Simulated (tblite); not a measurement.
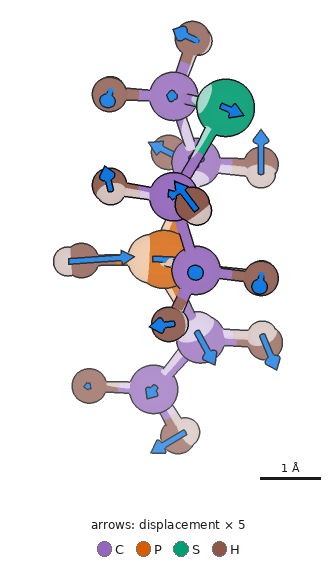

This is a relaxation of C6H12PS (charge +1). The starting structure is drawn faded, the final one solid; blue arrows show the displacements, 5 times their true length. The two geometries are superimposed by the best rigid fit.

The picture is a ball-and-stick view, seen from a free direction.

The calculation used GFN2-xTB geometry optimisation, gas phase (tblite). 

Q: What did the optimiser do to the structure, and how much energy did it gain?

A: The atom that moves furthest after the best rigid fit is an H atom (0.23 Å). By element the largest moves are H 0.23 Å, P 0.20 Å, C 0.15 Å, S 0.09 Å. Some distances before and after: C–P 1.724 → 1.788 Å, H–P 1.411 → 1.382 Å, C–P 1.794 → 1.818 Å, C–C 1.346 → 1.326 Å. Bond angles that change, for instance: C–P–H 115.5° → 107.6°, C–P–H 115.0° → 107.7°, C–P–C 101.9° → 109.1°. The energy falls by 31.7 kJ/mol in 38 geometry steps.

Timing: the GFN2-xTB geometry optimisation behind this (20 atoms in its input) took 0.33 s of wall time on one thread of Arm Neoverse V1, with a peak memory of 0.18 GiB. The host was shared with other jobs, which can slow a run.
